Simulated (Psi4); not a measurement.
CCl₄: single-point calculation

The run: single-point calculation of CCl₄ (carbon tetrachloride), SMILES ClC(Cl)(Cl)Cl. Method and program: CAM-B3LYP/def2-SVP, RKS (Psi4 1.11).

The geometry comes from this level: PBE0-D4/def2-TZVP.

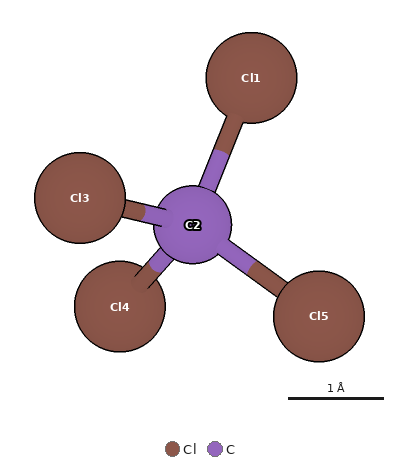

Fig. 1: The structure (ball-and-stick view, seen at a tilt; atoms are numbered from 1 in the order of the input). Bond lengths as drawn: C–Cl 1.76 Å.

Key numbers

```tsv
quantity	value
outcome	converged
total energy	−1878.290049 hartree
basis functions	86
HOMO	−10.20 eV
LUMO	0.73 eV
dipole moment	0.00 D
hardware	1 thread of Intel Xeon @ 2.50GHz (Skylake/Cascade Lake), 189 GiB of memory available, shared host
wall time	19 s
peak memory	0.87 GiB
```

Input file (input.in)
```
memory 2200 MB

molecule geom {
  0 1
  Cl
  C 1 R2
  Cl 2 R3 1 A3
  Cl 2 R4 1 A4 3 D4
  Cl 2 R5 1 A5 3 D5

  R2 = 1.762781
  R3 = 1.762831
  A3 = 109.45536
  R4 = 1.762805
  A4 = 109.46529
  D4 = 119.97851
  R5 = 1.762939
  A5 = 109.47822
  D5 = -120.00186
  symmetry c1
  no_reorient
  no_com
}

set basis def2-SVP
set puream true
set e_convergence 1e-09
set d_convergence 1e-08
set scf_type pk
set dft_radial_points 99
set dft_spherical_points 590

result, w = energy('cam-b3lyp', return_wfn=True)
```

Launch command:
```bash
psi4 -n 1 input.in input.out
```

Log
```
Psi4 1.11 release

   => Loading Basis Set <=

    Name: DEF2-SVP
    Role: ORBITAL
    Keyword: BASIS

         ---------------------------------------------------------
                                   SCF
                              RKS Reference
                        1 Threads,   2098 MiB Core
         ---------------------------------------------------------

  ==> Geometry <==

    Molecular point group: c1
    Full point group: C1

    Geometry (in Angstrom), charge = 0, multiplicity = 1:

       Center              X                  Y                   Z               Mass
    ------------   -----------------  -----------------  -----------------  -----------------
         CL          -0.000079206516     0.000143360630    -1.762700008479    34.968852682000
         C           -0.000079206516     0.000143360630     0.000080991521    12.000000000000
         CL          -0.000079206516    -1.662032243734     0.587231223418    34.968852682000
         CL           1.439609306824     0.830628086160     0.587510624109    34.968852682000
         CL          -1.439423713084     0.831211600947     0.587930367697    34.968852682000

  Running in c1 symmetry.

  Rotational constants: A =      0.05818  B =      0.05817  C =      0.05817 [cm^-1]
  Rotational constants: A =   1744.25694  B =   1743.90957  C =   1743.77703 [MHz]
  Nuclear repulsion =  441.227556788789002

  Charge       = 0
  Multiplicity = 1
  Electrons    = 74
  Nalpha       = 37
  Nbeta        = 37

  ==> Algorithm <==

  SCF Algorithm Type is PK.
  DIIS enabled.
  MOM disabled.
  Fractional occupation disabled.
  Guess Type is SAD.
  Energy threshold   = 1.00e-09
  Density threshold  = 1.00e-08
  Integral threshold = 1.00e-12

  ==> Primary Basis <==

  Basis Set: DEF2-SVP
    Blend: DEF2-SVP
    Number of shells: 38
    Number of basis functions: 86
    Number of Cartesian functions: 91
    Spherical Harmonics?: true
    Max angular momentum: 2

  ==> DFT Potential <==

   => LibXC <=

    Version 7.1.2

   => Composite Functional: CAM-B3LYP <=

    CAM-B3LYP Hyb-GGA Exchange-Correlation Functional

    Deriv               =              1
    GGA                 =           TRUE
    Meta                =          FALSE

    Exchange Hybrid     =           TRUE
    MP2 Hybrid          =          FALSE

   => Exchange Functionals <=

    0.3500         Becke 88 [omega = 0.3300]
    0.4600   Short-range recipe for B88 functional - erf [omega = 0.3300]

   => Exact (HF) Exchange <=

    0.4600            HF,LR [omega = 0.3300]
    0.1900               HF

   => Correlation Functionals <=

    0.1900   Vosko, Wilk & Nusair (VWN5)
    0.8100   Lee, Yang & Parr

   => LibXC Density Thresholds  <==

    XC_HYB_GGA_XC_CAM_B3LYP:  1.00E-14

   => Molecular Quadrature <=

    Radial Scheme          =       TREUTLER
    Pruning Scheme         =           NONE
    Nuclear Scheme         =       TREUTLER

    Blocking Scheme        =         OCTREE
    BS radius alpha        =              1
    Pruning alpha          =              1
    Radial Points          =             99
    Spherical Points       =            590
    Total Points           =         262319
    Total Blocks           =           2012
    Max Points             =            256
    Max Functions          =             78
    Weights Tolerance      =       1.00E-15

  ==> Integral Setup <==

  Using in-core PK algorithm.
   Calculation information:
      Number of atoms:                   5
      Number of AO shells:              38
      Number of primitives:             84
      Number of atomic orbitals:        91
      Number of basis functions:        86

      Integral cutoff                 1.00e-12
      Number of threads:                 1

  Performing in-core PK
  Using 20998233 doubles for integral storage.
  We computed 225877 shell quartets total.
  Whereas there are 274911 unique shell quartets.

  Computing range-separated integrals for PK
  We computed 225877 wK shell quartets total.
  Whereas there are 274911 wK unique shell quartets.

  ==> DiskJK: Disk-Based J/K Matrices <==

    J tasked:                  Yes
    K tasked:                  Yes
    wK tasked:                 Yes
    Omega:               3.300E-01
    Memory [MiB]:             1079
    Schwarz Cutoff:          1E-12

  Cached 100.0% of DFT collocation blocks in 0.482 [GiB].

  Minimum eigenvalue in the overlap matrix is 4.5577212471E-03.
  Reciprocal condition number of the overlap matrix is 1.1874550980E-03.
    Using symmetric orthogonalization.

  ==> Pre-Iterations <==

  SCF Guess: Superposition of Atomic Densities via on-the-fly atomic UHF (no occupation information).

   -------------------------
    Irrep   Nso     Nmo
   -------------------------
     A         86      86
   -------------------------
    Total      86      86
   -------------------------

  ==> Iterations <==

                        Total Energy        Delta E     RMS |[F,P]|

   @RKS iter SAD: -1878.39450173460364   -1.87839e+03   0.00000e+00
   @RKS iter   1: -1878.22476190552197    1.69740e-01   4.32285e-03 DIIS/ADIIS
   @RKS iter   2: -1878.16431813322902    6.04438e-02   6.17160e-03 DIIS/ADIIS
   @RKS iter   3: -1878.28927139718962   -1.24953e-01   4.60873e-04 DIIS/ADIIS
   @RKS iter   4: -1878.29000021373372   -7.28817e-04   1.01870e-04 DIIS/ADIIS
   @RKS iter   5: -1878.29004718139663   -4.69677e-05   1.48814e-05 DIIS
   @RKS iter   6: -1878.29004850964952   -1.32825e-06   2.27924e-06 DIIS
   @RKS iter   7: -1878.29004860165287   -9.20033e-08   3.18089e-07 DIIS
   @RKS iter   8: -1878.29004860259124   -9.38371e-10   2.40869e-08 DIIS
   @RKS iter   9: -1878.29004860259283   -1.59162e-12   5.93276e-09 DIIS
  Energy and wave function converged.

  ==> Post-Iterations <==

   Electrons on quadrature grid:
      Ntotal   =   74.0000000390 ; deviation = 3.902e-08

    Orbital Energies [Eh]
    ---------------------

    Doubly Occupied:

       1A   -101.604235     2A   -101.604223     3A   -101.604212
       4A   -101.604144     5A    -10.480873     6A     -9.560800
       7A     -9.560792     8A     -9.560782     9A     -9.560717
      10A     -7.331781    11A     -7.331772    12A     -7.331762
      13A     -7.331733    14A     -7.320011    15A     -7.320008
      16A     -7.320002    17A     -7.319991    18A     -7.319985
      19A     -7.319980    20A     -7.319974    21A     -7.319972
      22A     -1.069108    23A     -0.934064    24A     -0.934053
      25A     -0.934037    26A     -0.693933    27A     -0.570016
      28A     -0.570004    29A     -0.569995    30A     -0.439289
      31A     -0.439288    32A     -0.408806    33A     -0.408785
      34A     -0.408773    35A     -0.374822    36A     -0.374813
      37A     -0.374794

    Virtual:

      38A      0.026930    39A      0.065792    40A      0.065805
      41A      0.065816    42A      0.405398    43A      0.456129
      44A      0.456140    45A      0.456177    46A      0.575867
      47A      0.575896    48A      0.575909    49A      0.681266
      50A      0.681267    51A      0.781430    52A      0.781443
      53A      0.781459    54A      0.783350    55A      0.783356
      56A      0.783363    57A      0.800331    58A      0.800331
      59A      0.823195    60A      0.823200    61A      0.823204
      62A      0.840089    63A      0.842833    64A      0.844765
      65A      0.844789    66A      0.844795    67A      0.887117
      68A      0.887122    69A      0.887128    70A      0.918966
      71A      0.918966    72A      1.094105    73A      1.094133
      74A      1.094204    75A      1.295442    76A      1.295525
      77A      1.295732    78A      1.342342    79A      1.342453
      80A      1.342487    81A      1.439645    82A      1.838908
      83A      1.838909    84A      2.179712    85A      2.179816
      86A      2.179846

    Final Occupation by Irrep:
              A
    DOCC [    37 ]
    NA   [    37 ]
    NB   [    37 ]

  @RKS Final Energy: -1878.29004860259283

   => Energetics <=

    Nuclear Repulsion Energy =            441.2275567887890020
    One-Electron Energy =               -3471.2963889494135401
    Two-Electron Energy =                1242.3663734723745620
    DFT Exchange-Correlation Energy =     -90.5875899143428995
    Empirical Dispersion Energy =           0.0000000000000000
    VV10 Nonlocal Energy =                  0.0000000000000000
    Total Energy =                      -1878.2900486025928330

Computation Completed

Properties will be evaluated at   0.000000,   0.000000,   0.000000 [a0]

Properties computed using the SCF density matrix

 Multipole Moments:

 ------------------------------------------------------------------------------------
     Multipole            Electronic (a.u.)      Nuclear  (a.u.)        Total (a.u.)
 ------------------------------------------------------------------------------------

 L = 1.  Multiply by 2.5417464519 to convert [e a0] to [Debye]
 Dipole X            :          0.0000474           -0.0000249            0.0000225
 Dipole Y            :          0.0000869            0.0000450            0.0001320
 Dipole Z            :         -0.0000103            0.0000254            0.0000151
 Magnitude           :                                                    0.0001347

 ------------------------------------------------------------------------------------

	total time  =         17 seconds =       0.28 minutes

    Psi4 run time: 0:00:16.77
```

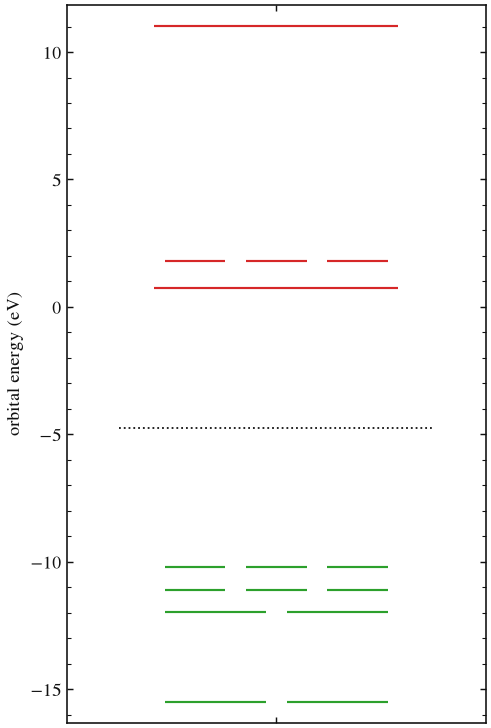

Fig. 2: Orbital energies near the frontier; the dotted line parts filled from empty levels, and levels within 0.02 eV of each other stand side by side. Highest filled −10.20 eV, lowest empty 0.73 eV, 10.93 eV apart.
